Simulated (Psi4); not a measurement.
## Excited-state calculation of SiH3Br

SiH3Br, SMILES [SiH3]Br, computed with TDDFT (B3LYP)/def2-SVPD, RKS (Psi4 1.11).

The geometry comes from this level: PBE0-D4/def2-TZVP.

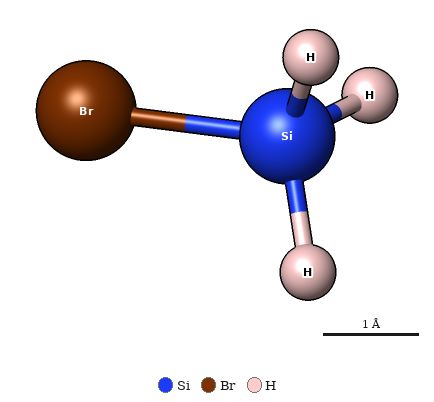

Figure 1. The structure as given in the input (ball-and-stick view, seen at a tilt). Bond lengths as drawn: Br–Si 2.22 Å and H–Si 1.48 Å.

Input file (job.py)
```python
import psi4

psi4.set_memory(1600000000)
psi4.set_num_threads(1)
psi4.set_output_file('run.log', False)

molecule = psi4.geometry("""
0 1
Si    -0.27858343     0.10601364    -0.08167396
Br     3.50170030    -1.33250258     1.02659372
H     -2.01170795    -0.19874250     2.09353309
H     -1.18211818    -1.38205120    -2.27196103
H     -0.02930965     2.80730154    -0.76649181
units au
symmetry c1
""")

psi4.set_options({
    'basis': 'def2-SVPD',
    'puream': True,
    'scf_type': 'pk',
    'dft_radial_points': 99,
    'dft_spherical_points': 590,
    'save_jk': True,
})

from psi4.driver.procrouting.response.scf_response import tdscf_excitations
E, wfn = psi4.energy('b3lyp', return_wfn=True)
states = tdscf_excitations(wfn, states=4, tda=False)
for k, s in enumerate(states, 1):
    print(f"root {k}: {s['EXCITATION ENERGY'] * 27.211386:.4f} eV  f = {s['OSCILLATOR STRENGTH (LEN)']:.4f}  {s['SYMMETRY']}")
print(f'total energy {E:.8f} hartree = {E * 27.211386:.5f} eV')
```

Machine: 1 thread of Intel Xeon @ 2.50GHz (Skylake/Cascade Lake), 128 GiB of memory available, shared host.

Launched with:
```bash
python job.py
```

Log
```
h
    h
    h

    -----------------------------------------------------------------------

    Memory:     1.5 GiB
    Threads:    1
                ecpint, einsums, f̶o̶r̶t̶e̶, gauxc, gcp, g̶d̶m̶a̶, geometric, g̶p̶u̶_̶d̶f̶c̶c̶,
                i̶n̶t̶e̶g̶r̶a̶t̶o̶r̶x̶x̶, i̶p̶i̶, libefp, m̶d̶i̶, m̶p̶2̶d̶, m̶r̶c̶c̶, ooo,
                o̶p̶e̶n̶f̶e̶r̶m̶i̶o̶n̶p̶s̶i̶4̶, pcmsolver, p̶s̶i̶4̶f̶o̶c̶k̶c̶i̶, p̶s̶i̶x̶a̶s̶,
                p̶y̶e̶i̶n̶s̶u̶m̶s̶, r̶e̶s̶p̶, s̶i̶m̶i̶n̶t̶, s̶n̶s̶m̶p̶2̶,
                v̶2̶r̶d̶m̶_̶c̶a̶s̶s̶c̶f̶

   => Loading Basis Set <=

    Name: DEF2-SVPD
    Role: ORBITAL
    Keyword: BASIS

         ---------------------------------------------------------
                                   SCF
                              RKS Reference
                        1 Threads,   1525 MiB Core
         ---------------------------------------------------------

  ==> Geometry <==

    Molecular point group: c1
    Full point group: C1

    Geometry (in Bohr), charge = 0, multiplicity = 1:

       Center              X                  Y                   Z               Mass
    ------------   -----------------  -----------------  -----------------  -----------------
         SI          -2.692240129744     1.024481665070    -0.789285511594    27.976926534650
         BR           1.088043600256    -0.414034554930     0.318982168406    78.918337600000
         H           -4.425364649744     0.719725525070     1.385921538406     1.007825032230
         H           -3.595774879744    -0.463583174930    -2.979572581594     1.007825032230
         H           -2.442966349744     3.725769565070    -1.474103361594     1.007825032230

  Running in c1 symmetry.

  Rotational constants: A =      2.82476  B =      0.14317  C =      0.14317 [cm^-1]
  Rotational constants: A =  84684.03225  B =   4292.02414  C =   4292.02330 [MHz]
  Nuclear repulsion =  150.830234156894988

  Charge       = 0
  Multiplicity = 1
  Electrons    = 52
  Nalpha       = 26
  Nbeta        = 26

  ==> Algorithm <==

  SCF Algorithm Type is PK.
  DIIS enabled.
  MOM disabled.
  Fractional occupation disabled.
  Guess Type is SAD.
  Energy threshold   = 1.00e-06
  Density threshold  = 1.00e-06
  Integral threshold = 1.00e-12

  ==> Primary Basis <==

  Basis Set: DEF2-SVPD
    Blend: DEF2-SVPD
    Number of shells: 37
    Number of basis functions: 89
    Number of Cartesian functions: 95
    Spherical Harmonics?: true
    Max angular momentum: 2

  ==> DFT Potential <==

   => LibXC <=

    Version 7.1.2

   => Composite Functional: B3LYP <=

    B3LYP Hyb-GGA Exchange-Correlation Functional

    Deriv               =              1
    GGA                 =           TRUE
    Meta                =          FALSE

    Exchange Hybrid     =           TRUE
    MP2 Hybrid          =          FALSE

   => Exchange Functionals <=

    0.0800   Slater exchange
    0.7200         Becke 88

   => Exact (HF) Exchange <=

    0.2000               HF

   => Correlation Functionals <=

    0.1900   Vosko, Wilk & Nusair (VWN5_RPA)
    0.8100   Lee, Yang & Parr

   => LibXC Density Thresholds  <==

    XC_HYB_GGA_XC_B3LYP:  1.00E-15

   => Molecular Quadrature <=

    Radial Scheme          =       TREUTLER
    Pruning Scheme         =           NONE
    Nuclear Scheme         =       TREUTLER

    Blocking Scheme        =         OCTREE
    BS radius alpha        =              1
    Pruning alpha          =              1
    Radial Points          =             99
    Spherical Points       =            590
    Total Points           =         280710
    Total Blocks           =           2093
    Max Points             =            256
    Max Functions          =             88
    Weights Tolerance      =       1.00E-15

  ==> Integral Setup <==

  Using in-core PK algorithm.
   Calculation information:
      Number of atoms:                   5
      Number of AO shells:              37
      Number of primitives:             71
      Number of atomic orbitals:        95
      Number of basis functions:        89

      Integral cutoff                 1.00e-12
      Number of threads:                 1

  Performing in-core PK
  Using 16044030 doubles for integral storage.
  We computed 236487 shell quartets total.
  Whereas there are 247456 unique shell quartets.

  ==> DiskJK: Disk-Based J/K Matrices <==

    J tasked:                  Yes
    K tasked:                  Yes
    wK tasked:                  No
    Memory [MiB]:              552
    Schwarz Cutoff:          1E-12

  Cached 100.0% of DFT collocation blocks in 0.578 [GiB].

  Minimum eigenvalue in the overlap matrix is 4.9016960025E-04.
  Reciprocal condition number of the overlap matrix is 7.4012411183E-05.
    Using symmetric orthogonalization.

  ==> Pre-Iterations <==

  SCF Guess: Superposition of Atomic Densities via on-the-fly atomic UHF (no occupation information).

   -------------------------
    Irrep   Nso     Nmo
   -------------------------
     A         89      89
   -------------------------
    Total      89      89
   -------------------------

  ==> Iterations <==

                        Total Energy        Delta E     RMS |[F,P]|

   @RKS iter SAD: -2863.45905119075951   -2.86346e+03   0.00000e+00
   @RKS iter   1: -2864.82288685759386   -1.36384e+00   1.54898e-02 DIIS/ADIIS
   @RKS iter   2: -2864.81865134180407    4.23552e-03   1.51353e-02 DIIS/ADIIS
   @RKS iter   3: -2865.12968747684317   -3.11036e-01   9.28145e-04 DIIS/ADIIS
   @RKS iter   4: -2865.13440269904595   -4.71522e-03   3.63267e-04 DIIS/ADIIS
   @RKS iter   5: -2865.13503791833773   -6.35219e-04   8.73126e-05 DIIS
   @RKS iter   6: -2865.13507813502611   -4.02167e-05   2.75023e-06 DIIS
   @RKS iter   7: -2865.13507816986476   -3.48386e-08   4.49767e-07 DIIS
  Energy and wave function converged.

  ==> Post-Iterations <==

   Electrons on quadrature grid:
      Ntotal   =   52.0000001588 ; deviation = 1.588e-07

    Orbital Energies [Eh]
    ---------------------

    Doubly Occupied:

       1A   -482.797661     2A    -66.162022     3A    -62.478710
       4A    -56.310268     5A    -56.307978     6A    -56.307978
       7A     -8.696239     8A     -6.526813     9A     -6.518240
      10A     -6.518240    11A     -5.327095    12A     -3.691277
      13A     -3.687534    14A     -3.687534    15A     -2.641749
      16A     -2.639199    17A     -2.639199    18A     -2.632416
      19A     -2.632415    20A     -0.787197    21A     -0.553883
      22A     -0.383926    23A     -0.383925    24A     -0.378264
      25A     -0.302208    26A     -0.302208

    Virtual:

      27A     -0.027616    28A      0.003751    29A      0.026457
      30A      0.026458    31A      0.044510    32A      0.055042
      33A      0.055043    34A      0.091991    35A      0.100429
      36A      0.100429    37A      0.117731    38A      0.147395
      39A      0.147395    40A      0.171494    41A      0.171494
      42A      0.217576    43A      0.241552    44A      0.248116
      45A      0.248116    46A      0.270040    47A      0.270281
      48A      0.270281    49A      0.315476    50A      0.333507
      51A      0.333508    52A      0.344642    53A      0.381118
      54A      0.381119    55A      0.394390    56A      0.544269
      57A      0.580715    58A      0.580715    59A      0.619818
      60A      0.619819    61A      0.674504    62A      0.708672
      63A      0.721634    64A      0.721634    65A      0.722386
      66A      0.722387    67A      0.771398    68A      0.771399
      69A      0.886440    70A      0.886440    71A      0.920278
      72A      0.972468    73A      1.013679    74A      1.013680
      75A      1.210878    76A      1.566384    77A      1.665345
      78A      1.665347    79A      1.748652    80A      1.861702
      81A      1.861705    82A      2.011357    83A      2.236418
      84A      2.236424    85A      3.542904    86A      3.542904
      87A      3.569792    88A      3.569792    89A      3.719328

    Final Occupation by Irrep:
              A
    DOCC [    26 ]
    NA   [    26 ]
    NB   [    26 ]

  @RKS Final Energy: -2865.13507816986476

   => Energetics <=

    Nuclear Repulsion Energy =            150.8302341568949885
    One-Electron Energy =               -4285.1697416447987052
    Two-Electron Energy =                1360.4124205757523214
    DFT Exchange-Correlation Energy =     -91.2079912577136298
    Empirical Dispersion Energy =           0.0000000000000000
    VV10 Nonlocal Energy =                  0.0000000000000000
    Total Energy =                      -2865.1350781698647552

Computation Completed

Properties will be evaluated at   0.000000,   0.000000,   0.000000 [a0]

Properties computed using the SCF density matrix

 Multipole Moments:

 ------------------------------------------------------------------------------------
     Multipole            Electronic (a.u.)      Nuclear  (a.u.)        Total (a.u.)
 ------------------------------------------------------------------------------------

 L = 1.  Multiply by 2.5417464519 to convert [e a0] to [Debye]
 Dipole X            :          9.5967522          -10.0739417           -0.4771895
 Dipole Y            :         -3.6518586            3.8334458            0.1815872
 Dipole Z            :          2.8134739           -2.9533757           -0.1399018
 Magnitude           :                                                    0.5293923

 ------------------------------------------------------------------------------------

	total time  =         10 seconds =       0.17 minutes

******************************************************************************************
**********                               WARNING                                **********
**********       The names of excited state variables changed between 1.5       **********
**********     and 1.6. For a quick solution, remove the symmetry specifier     **********
**********   from the variable name. For full details, see 'Notes on Psivars'   **********
**********                        in the documentation.                         **********
******************************************************************************************

         ---------------------------------------------------------
                         TDSCF excitation energies
         ---------------------------------------------------------

  ==> Options <==

     Residual threshold  : 1.0000e-04
     Initial guess       : denominators
     Reference           : RHF
     Solver type         : RPA (Hamiltonian)

  ==> Requested Excitations <==

      4 singlet states with A symmetry

  ==> Seeking the lowest 4 singlet states with A symmetry

                        Generalized Hamiltonian Solver

  ==> Options <==

    Max number of iterations        = 60
    Eigenvector tolerance           = 1.0000e-04
    Max number of expansion vectors = 800

  => Iterations <=
                              Max[D[value]]     Max[|R|]   # vectors
  HamiltonianSolver iter   1:   2.73086e-01  8.73692e-02     16
  HamiltonianSolver iter   2:   2.15045e-03  2.40390e-02     24
  HamiltonianSolver iter   3:   1.15906e-04  7.74331e-03     32
  HamiltonianSolver iter   4:   7.83760e-06  2.93181e-03     40
  HamiltonianSolver iter   5:   9.55031e-07  1.31012e-03     48
  HamiltonianSolver iter   6:   1.67546e-07  5.07223e-04     56
  HamiltonianSolver iter   7:   3.24727e-08  1.64694e-04     64
  HamiltonianSolver iter   8:   2.15947e-09  7.42346e-05     68      Converged

******************************************************************************************
**********                               WARNING                                **********
**********  Length-gauge rotatory strengths are **NOT** gauge-origin invariant  **********
******************************************************************************************

                                    Excitation Energy         Total Energy        Oscillator Strength             Rotatory Strength
     #   Sym: GS->ES (Trans)        au              eV              au          au (length)    au (velocity)    au (length)    au (velocity)
    ---- -------------------- --------------- --------------- --------------- --------------- --------------- --------------- ---------------
     1        A->A (1 A)       0.23440         6.37837        -2864.90068      0.0183          0.0183          0.0000          0.0000
     2        A->A (1 A)       0.23440         6.37837        -2864.90068      0.0183          0.0183         -0.0000         -0.0000
     3        A->A (1 A)       0.27187         7.39789        -2864.86321      0.0020          0.0009         -0.0000         -0.0000
     4        A->A (1 A)       0.27187         7.39789        -2864.86321      0.0020          0.0009          0.0000          0.0000

Contributing excitations and de-excitations
Only contributions with abs(coeff) > 1.00e-01 will be printed:

Excited State    1 (1 A):   0.23440 au   194.38 nm f = 0.0183
  Sums of squares: Xssq =  1.000651e+00; Yssq =  6.508511e-04; Xssq - Yssq =  1.000000e+00
     25a  ->  27a    -0.222825 ( 4.965%)
     26a  ->  27a     0.969879 (94.067%)

Excited State    2 (1 A):   0.23440 au   194.38 nm f = 0.0183
  Sums of squares: Xssq =  1.000651e+00; Yssq =  6.508467e-04; Xssq - Yssq =  1.000000e+00
     25a  ->  27a    -0.969879 (94.067%)
     26a  ->  27a    -0.222825 ( 4.965%)

Excited State    3 (1 A):   0.27187 au   167.59 nm f = 0.0020
  Sums of squares: Xssq =  1.000213e+00; Yssq =  2.134567e-04; Xssq - Yssq =  1.000000e+00
     26a  ->  28a     0.992140 (98.434%)

Excited State    4 (1 A):   0.27187 au   167.59 nm f = 0.0020
  Sums of squares: Xssq =  1.000213e+00; Yssq =  2.134458e-04; Xssq - Yssq =  1.000000e+00
     25a  ->  28a     0.992140 (98.434%)

******************************************************************************************
**********                               WARNING                                **********
**********       The names of excited state variables changed between 1.5       **********
**********     and 1.6. For a quick solution, remove the symmetry specifier     **********
**********   from the variable name. For full details, see 'Notes on Psivars'   **********
**********                        in the documentation.                         **********
******************************************************************************************
```

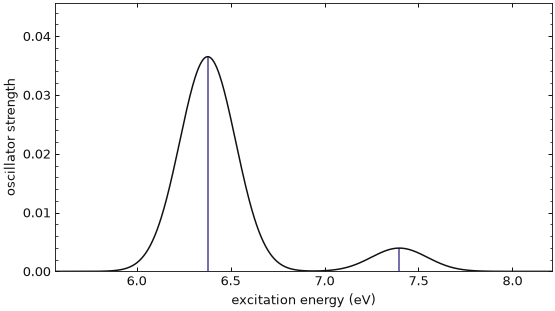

Figure 2. Computed excitations as sticks (degenerate states added up, dark ones marked on the axis), with a Gaussian envelope of 0.35 eV full width at half maximum, scaled to the tallest. Of the 4 states the lowest lies at 6.38 eV (f = 0.018); the strongest line is at 6.38 eV, or 194 nm (f = 0.037, summed over 2 states that lie within 0.004 eV).

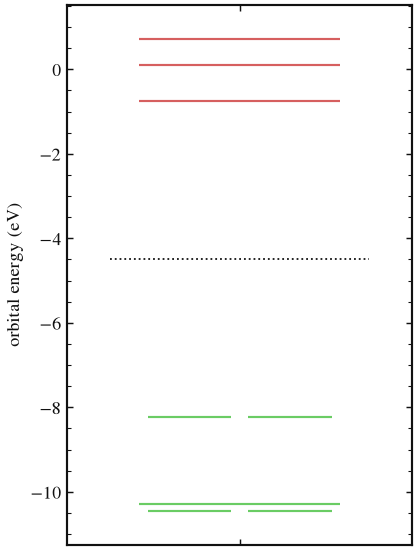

Figure 3. Orbital energies near the frontier; the dotted line parts filled from empty levels, and levels within 0.02 eV of each other stand side by side. Highest filled −8.22 eV, lowest empty −0.75 eV, 7.47 eV apart.

Results in brief

| quantity | value |
| --- | --- |
| outcome | converged |
| total energy | −2865.135078 hartree |
| basis functions | 89 |
| HOMO | −8.22 eV |
| LUMO | −0.75 eV |
| dipole moment | 1.35 D |
| lowest excitation | 6.38 eV |
| wall time | 58 s |
| peak memory | 0.95 GiB |
